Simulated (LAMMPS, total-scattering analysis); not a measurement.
## From input file to S(Q): (Na0.62,Li0.19,K0.19)Br

Aim: a model of (Na0.62,Li0.19,K0.19)Br on cooling, with the X-ray and neutron patterns it would give.

Method: classical molecular dynamics (LAMMPS) with the embedded-ion method for alkali halides (Zhou, file ffield.eim of the LAMMPS distribution). Composition: Na 30.8, Li 9.5, K 9.7, Br 50.0 atom %; 600 atoms.

## The run

The step of 2 fs has to resolve the fastest vibration, that of the lightest atoms and stiffest bonds. The random start is relaxed with capped moves and melted at fixed volume, so that it is forgotten as far as a few ps allow. The hottest part of the cooling also runs at fixed volume, because an open network can foam at zero pressure; below that the barostat finds the density.

The input, in.lmp:

```
# melt and quench of (Na0.62,Li0.19,K0.19)Br
units metal
atom_style charge
boundary p p p
region box block 0 28.2541 0 28.2541 0 28.2541
create_box 4 box
mass 1 22.9898   # Na
mass 2 6.9400   # Li
mass 3 39.0983   # K
mass 4 79.9040   # Br
create_atoms 1 random 185 5138 NULL overlap 2.2 maxtry 2000
create_atoms 2 random 57 5145 NULL overlap 2.2 maxtry 2000
create_atoms 3 random 58 5152 NULL overlap 2.2 maxtry 2000
create_atoms 4 random 300 5159 NULL overlap 2.2 maxtry 2000
set type 1 charge 1
set type 2 charge 1
set type 3 charge 1
set type 4 charge -1
pair_style eim
pair_coeff * * Na Li K Br ffield.eim Na Li K Br
neigh_modify delay 0 every 1 check yes
thermo_style custom step time temp pe press density
thermo_modify norm yes
timestep 0.002
thermo 100
minimize 1e-4 1e-4 200 2000
reset_timestep 0
velocity all create 1800 5139 mom yes dist gaussian
fix lim all nve/limit 0.05
fix lan all langevin 1800 1800 0.2 5140 zero yes
thermo 500
run 1000 post no
unfix lim
unfix lan
thermo 1333
fix md all nvt temp 1800 1800 0.2
run 4000 post no
unfix md
thermo 500
fix md all nvt temp 1800 1700 0.2
run 1000 post no
unfix md
thermo 100
fix md all npt temp 1700 1600 0.2 iso 0 0 2
run 500 post no
unfix md
thermo 1250
fix md all npt temp 1600 1600 0.2 iso 0 0 2
run 2500 post no
unfix md
print "== production at 1600 K"
dump d all custom 200 s0.traj id type xu yu zu
dump_modify d sort id format float %.3f
thermo 100
fix md all npt temp 1600 1600 0.2 iso 0 0 2
run 4000 post no
unfix md
undump d
[... 1 more blocks of the same form, at 1200 K ...]
thermo 200
fix md all npt temp 1200 1000 0.2 iso 0 0 2
run 1000 post no
unfix md
thermo 1250
fix md all npt temp 1000 1000 0.2 iso 0 0 2
run 2500 post no
unfix md
print "== production at 1000 K"
dump d all custom 200 s2.traj id type xu yu zu
dump_modify d sort id format float %.3f
thermo 100
fix md all npt temp 1000 1000 0.2 iso 0 0 2
run 4000 post no
unfix md
undump d
```

```console
$ lmp -in in.lmp -log none -nocite
```

```text
[a thinned log: between the lines shown up to 5 are left out unmarked, longer gaps are marked]
LAMMPS (22 Jul 2025 - Update 4)
Created orthogonal box = (0 0 0) to (28.2541 28.2541 28.2541)
Created 185 atoms
Created 57 atoms
Created 58 atoms
Created 300 atoms
   Step          Time           Temp          PotEng         Press         Density
         0   0              0              18.360568      4578144.4      2.2739167
       100   0.2            0             -2.2474476     -32087.632      2.2739167
       200   0.4            0             -2.3737642     -31923.498      2.2739167
Loop time of 0.697046 s on 1 MPI rank(s) for 200 steps with 600 atoms
Minimization stats:
  Stopping criterion = max iterations
  Energy initial, next-to-last, final =
  Iterations, force evaluations = 200 244
[... 7 lines left out ...]
      1333   2.666          1859.3798     -2.2087286     -18570.724      2.2739167
[... 7 lines left out ...]
      6000   12             1726.4565     -2.2906229     -9949.3677      2.2739167
[... 7 lines left out ...]
      6500   13             1567.1565     -2.3524886      1877.2862      2.4591055
[... 7 lines left out ...]
== production at 1600 K (one thermo line in eight is kept)
[... 15 lines left out ...]
     15000   30             1163.1708     -2.4851099     -609.09416      2.6720959
[... 6 lines left out ...]
== production at 1200 K (one thermo line in eight is kept)
   Step          Time           Temp          PotEng         Press         Density
[... 7 lines left out ...]
   Step          Time           Temp          PotEng         Press         Density
[... 11 lines left out ...]
     25000   50             1017.6896     -2.5289322     -2176.6772      2.7225148
Loop time of 4.6552 s on 1 MPI rank(s) for 2500 steps with 600 atoms
== production at 1000 K (one thermo line in eight is kept)
   Step          Time           Temp          PotEng         Press         Density
     25000   50             1017.6896     -2.5289322     -2176.6772      2.7225148
     25800   51.6           967.90753     -2.5293269     -1279.502       2.7334668
     26600   53.2           986.94777     -2.5449994      992.94653      2.73383
     27400   54.8           992.1355      -2.5425921      221.78798      2.7341754
     28200   56.4           996.99751     -2.5288495      2278.2238      2.7485779
     29000   58             1017.4671     -2.5341841      6912.4372      2.7665509
Loop time of 7.75441 s on 1 MPI rank(s) for 4000 steps with 600 atoms
```

Time and hardware: 58 s on 1 thread of Intel(R) Xeon(R) Platinum 8488C (Sapphire Rapids) (shared host), peak memory 0.1 GiB.

## Analysis

The totals are in Faber–Ziman form. Below 4 Å⁻¹ the partials are summed on the cell's own reciprocal vectors (from 0.23 Å⁻¹) and folded with a Gaussian of σ = 0.07 Å⁻¹; above it they are transforms of g(r) out to 13.5 Å, tapered over the last 40 %. X-rays take neutral-atom form factors, neutrons coherent lengths (Na 3.63, Li -1.93, K 3.67, Br 6.79 fm). Absorption by Li is ignored. G(r) = 4πrρ₀[g(r) − 1] carries the resolution of a Lorch-windowed transform up to 20 Å⁻¹. The patterns are simulated, not measured. The embedded-ion model was fitted to crystals and melts far too high, so its liquids freeze or slow down where the real salt flows. Each stop is averaged over 20 or 21 frames.

```
T (K)    state  density (g/cm³)  first clear X-ray maximum (Å⁻¹)  its height (X-ray)  first clear neutron maximum (Å⁻¹)  its height (neutron)  Li–Br (Å)  Br around Li  Na–Br (Å)      held  D over the elements, rough (10⁻⁹ m²/s)
 1600  viscous            2.573                             1.77                1.88                               1.80                  1.59       2.69          4.27       2.81  pressure                            0.42 to 0.77
 1200  viscous            2.694                             1.79                2.12                               1.81                  1.76       2.70          4.33       2.81  pressure                           0.097 to 0.22
 1000    rigid            2.735                             1.78                2.14                               1.81                  1.75       2.69          4.31       2.86  pressure                                       -
```

X-ray S(Q):

```csv
Q (Å⁻¹),1600 K,1200 K,1000 K
0.8,-0.24,-0.25,-0.26
1.1,-0.22,-0.23,-0.24
1.4,-0.03,-0.09,-0.10
1.7,1.72,1.76,1.82
2.0,1.31,1.28,1.33
2.3,1.08,1.02,1.00
2.6,0.87,0.92,0.89
2.9,0.89,0.87,0.90
3.2,1.33,1.27,1.30
3.5,0.97,1.21,1.10
3.8,0.75,0.71,0.68
4.1,0.89,0.86,0.84
4.4,1.03,1.05,1.05
4.7,1.14,1.15,1.17
5.0,1.09,1.12,1.13
5.3,0.95,0.94,0.93
5.6,0.91,0.88,0.86
5.9,0.98,0.97,0.98
6.2,1.05,1.06,1.07
6.5,1.03,1.05,1.04
6.8,1.00,0.99,0.99
7.1,0.97,0.96,0.96
7.4,0.97,0.96,0.97
7.7,1.02,1.02,1.02
8.0,1.04,1.05,1.06
8.3,1.02,1.02,1.02
8.6,0.98,0.97,0.97
8.9,0.97,0.97,0.96
```

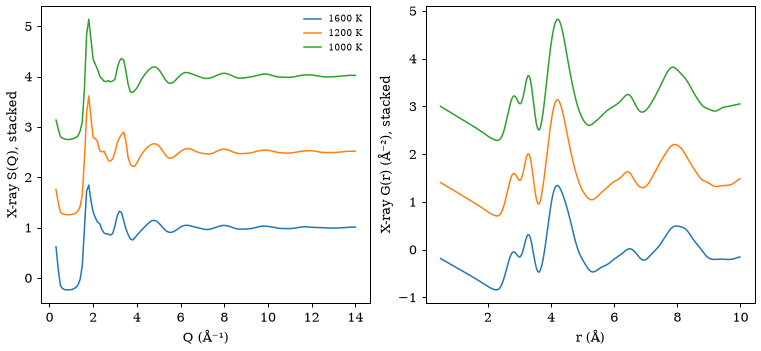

S(Q) and G(r) at each stop.

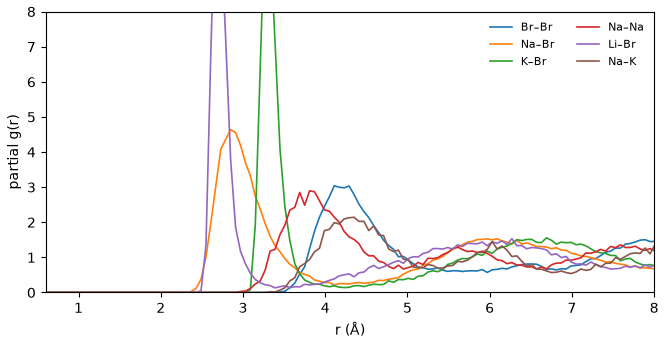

Partial pair functions at the last stop.

At 1000 K the maxima of S(Q), Q in Å⁻¹ (height), are X-ray: 1.78 (2.14), 3.33 (1.36), 4.79 (1.18), 6.26 (1.07); neutron: 1.81 (1.75), 3.34 (1.27), 4.71 (1.20), 6.30 (1.07). Its shells:

```csv
pair,first peak (Å),g there,first minimum (Å),g there,neighbours,X-ray weight (f = Z),neutron weight
Li–Br,2.69,11.7,3.48,0.16,"4.3 Br per Li, 0.8 Li per Br",0.02,-0.06
Na–Br,2.86,4.6,4.18,0.25,"5.9 Br per Na, 3.6 Na per Br",0.22,0.35
K–Br,3.29,10.9,4.26,0.15,"6.6 Br per K, 1.3 K per Br",0.12,0.11
Li–Li,3.35,5.2,4.52,0.93,1.9,0.00,0.00
Na–Li,3.51,2.8,4.54,0.88,"1.5 Li per Na, 4.9 Na per Li",0.00,-0.02
Na–Na,3.84,3.0,4.96,0.71,5.7,0.02,0.06
Li–K,4.11,1.9,5.38,0.51,"1.6 K per Li, 1.6 Li per K",0.00,-0.01
Br–Br,4.27,3.1,5.70,0.61,12.6,0.58,0.52
K–K,4.41,2.6,5.70,0.86,2.6,0.01,0.01
Na–K,4.44,2.1,5.18,0.72,"1.7 K per Na, 5.4 Na per K",0.02,0.04
```

Bonded neighbours (only these pairs count: cutoffs Na–Br 4.18 Å, Li–Br 3.48 Å, K–Br 4.26 Å): Na: 4 0.9 %, 5 19 %, 6 72 %, 7 8.0 %; Li: 4 69 %, 5 30 %, 6 0.9 %; K: 5 2.6 %, 6 50 %, 7 41 %, 8 6.9 %; Br: 1 1.5 %, 2 2.8 %, 3 5.2 %, 4 9.1 %, 5 17 %, 6 31 %, 7 25 %, 8 7.1 %, 9 0.9 %. Br–Na–Br peak at 86°, Br–Li–Br peak at 100° and Br–K–Br peak at 80°. These counts come from 4 frames.

The tapered transform alone would put 1.87 at the X-ray maximum of 1.78 Å⁻¹, where the reciprocal vectors give 2.14: a cut in r lowers sharp peaks, which is why the direct sum is used there.

**Reading.** From 1600 to 1000 K the sample goes from a slowly flowing liquid to rigid on the time of the run, and the density goes from 2.573 to 2.735 g/cm³. The first Li–Br shell holds 4.3 Br at 2.69 Å. The first Na–Br shell holds 5.9 Br at 2.86 Å. Anions around each cation, with the position of the first peak: K 6.6 (K–Br 3.29 Å, to 4.26 Å), Na 5.9 (Na–Br 2.86 Å, to 4.18 Å) and Li 4.3 (Li–Br 2.69 Å, to 3.48 Å). The weights that differ most between the probes (X-ray, neutron): Na–Br 0.22 and 0.35, Li–Br 0.02 and -0.06 and Br–Br 0.58 and 0.52. That the sample is rigid at 1000 K speaks of this model, density and window of 8.4 ps; the real substance may well flow.

[Logs are printed without paths, hosts, clocks, repeated set-up lines and the standing remarks that a program may print on its own settings, such as how far it seeks lower states.]
